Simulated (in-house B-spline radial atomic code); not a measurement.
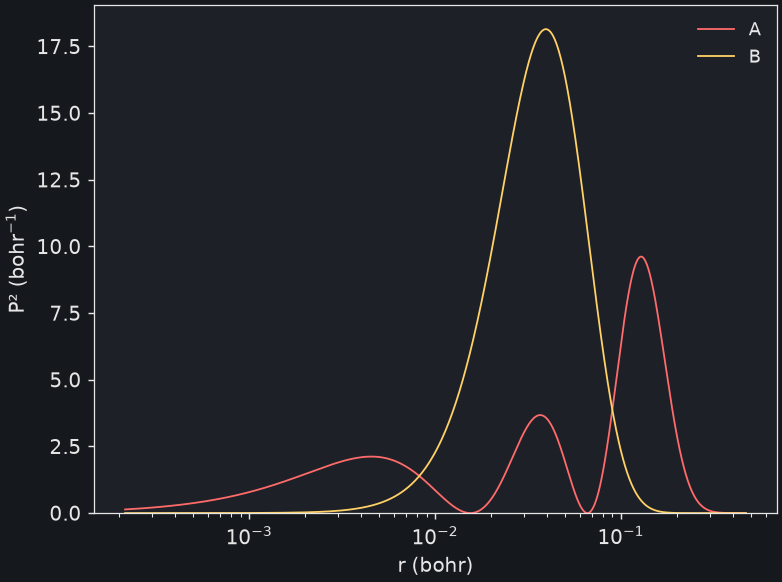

Np⁸¹⁺ (Z = 93, 12 electrons); electrons: [Ne] 3s2. Level of theory: scalar-relativistic (spin-free one-electron X2C) exchange-only LDA (Slater), spin-polarised, spherical fractional occupations, Fermi nucleus, basis-set limit. Computed with an in-house B-spline radial code. Radial functions and radii carry no picture-change correction.

```
Z = 93
electrons = 12.0
configuration = [Ne] 3s2
hamiltonian = x2c
method = lda,
spin_polarised = True
nucleus = fermi
rms_radius = 5.743554869145866
mass_number = 237
atomic_mass = 237.04817164
speed_of_light = 137.035999084
```

The plot shows the radial probability densities P² of 3s and 2p.

Question: Which curve belongs to which orbital?

Answer: A is 3s; B is 2p. 2p: outer maximum at 0.0394 bohr, ⟨r⟩ = 0.0510 bohr, 0 nodes, eigenvalue −26.38 keV; 3s: outer maximum at 0.128 bohr, ⟨r⟩ = 0.134 bohr, 2 nodes, eigenvalue −12.27 keV.

Cost: the run behind this needed 0.16 s (wall time) on one thread (processor not recorded).
